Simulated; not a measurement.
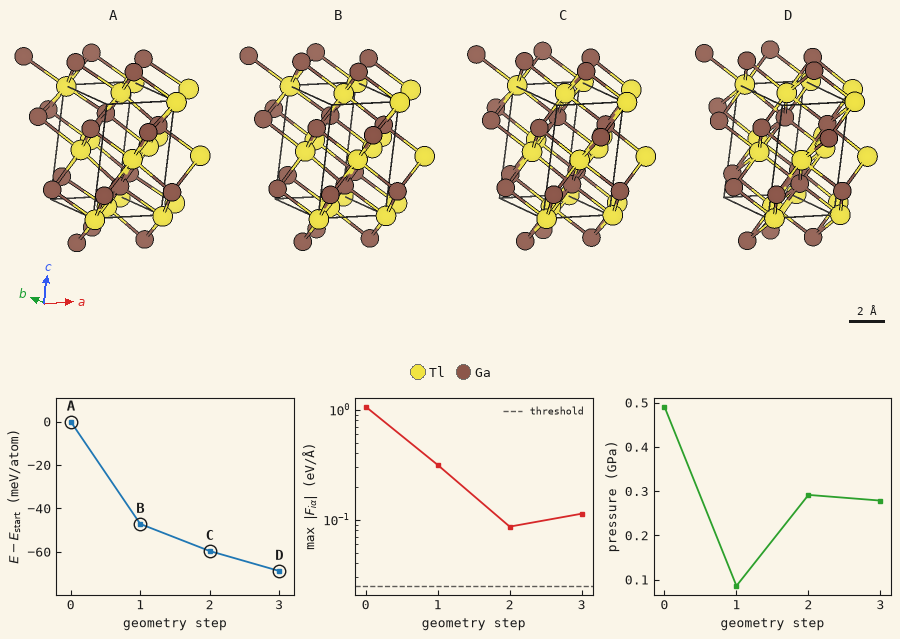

Frames of a relaxation of crystalline TlGa (a generated structure, set up in P1) (coarse preliminary run), marked on the history of the run. A ball-and-stick model of the cell of the calculation, seen slightly off an axis.

These are results of an electronic-structure code, DFT PBE, scalar-relativistic, plane waves, PAW, not measurements.

Input
```yaml
crystal:
  lattice:
    - [2.9552629883, 2.9428526024, 0.0303369123]
    - [3.114095911, -3.0410117004, 6.1075585312]
    - [3.0344104762, -3.082673915, -6.088546921]
  atoms:
    - { symbol: Tl, position: [0.4945242435, 0.0209104387, 0.4997055008] }
    - { symbol: Tl, position: [0.0224307759, 0.4910518933, 0.5166402941] }
    - { symbol: Tl, position: [0.0204042142, -0.0156420068, 0.9897141185] }
    - { symbol: Tl, position: [0.5321757788, 0.5195375948, 0.9992724605] }
    - { symbol: Ga, position: [-0.0195357653, 0.2653129165, 0.7416893873] }
    - { symbol: Ga, position: [0.5031024045, 0.7534125423, 0.7799480639] }
    - { symbol: Ga, position: [0.5009459755, 0.2374473985, 0.2267134029] }
    - { symbol: Ga, position: [-0.0540476272, 0.7279692227, 0.246316772] }
basis:
  ecutwfc: 420
kpoints:
  mp_grid: { grid: [6, 4, 4] }
hamiltonian:
  xc: pbe
scf:
  occupations: { method: gaussian, width: 0.2 }
  lower_state_search: "off"
output:
  forces: true
  stress: true
  eigenvalues: true
relax:
  adjacent_minimum: "off"
  f_tol: 0.025
  max_steps: 60
  cell: { stress_tol: 0.25 }
```

Run as
```bash
dft run input.yaml --threads 1 --pin off --max-ram 2048MiB --backend cpu --events-out ev --progress --plain --runs-dir out
```

Q: What happens along the run?

A: The run was cut off at its time limit before the relaxation converged, so the last structure is only a point on the way. Over 3 geometry steps the energy falls by 68.8 meV per atom. Largest force component: 1.1 eV/Å at the start, 0.11 eV/Å at the end. The pressure goes from 0.49 to 0.28 GPa. The atom that moves furthest relative to the cell is Tl4 (0.51 Å roughly along −a). Largest moves by element: Tl 0.51 Å, Ga 0.47 Å. The volume changes by −3.5 %, with a 4.171 → 4.034 Å (−3.3 %), b 7.500 → 7.538 Å (+0.5 %), c 7.469 → 7.359 Å (−1.5 %), α 109.1° → 108.0°, β 90.5° → 89.5°, γ 89.2° → 90.5°. Some distances before and after: Tl1–Ga8 3.313 → 2.941 Å, Tl4–Ga8 2.637 → 2.995 Å, Tl2–Ga5 2.757 → 3.108 Å, Tl4–Ga6 2.766 → 3.104 Å. Bond angles that change, for instance: Ga6–Tl4–Ga7 174.2° → 151.5°, Tl2–Ga5–Tl3 173.0° → 152.2°, Tl1–Ga7–Tl4 170.8° → 151.4°. The space group stays P1 (No. 1). Cost: 9.5 min on 1 thread of Arm Neoverse N1, with other jobs on the host, peak memory 0.82 GiB. From step 0 to 1: Tl4 moves most (0.18 Å), volume −1.9 %, energy −47.1 meV per atom. From step 1 to 2: Tl and Ga atoms move most (0.20 Å), volume −1.3 %, energy −12.5 meV per atom. From step 2 to 3: Tl and Ga atoms move most (0.19 Å), volume −0.4 %, energy −9.2 meV per atom.

```
step  E − E(0), meV/atom  largest force component, eV/Å  pressure, GPa  volume, Å³/atom
   0                0.00                         1.0628           0.49           27.585
   1              -47.12                         0.3142           0.09           27.063
   2              -59.60                         0.0864           0.29           26.709
   3              -68.77                         0.1132           0.28           26.608
```
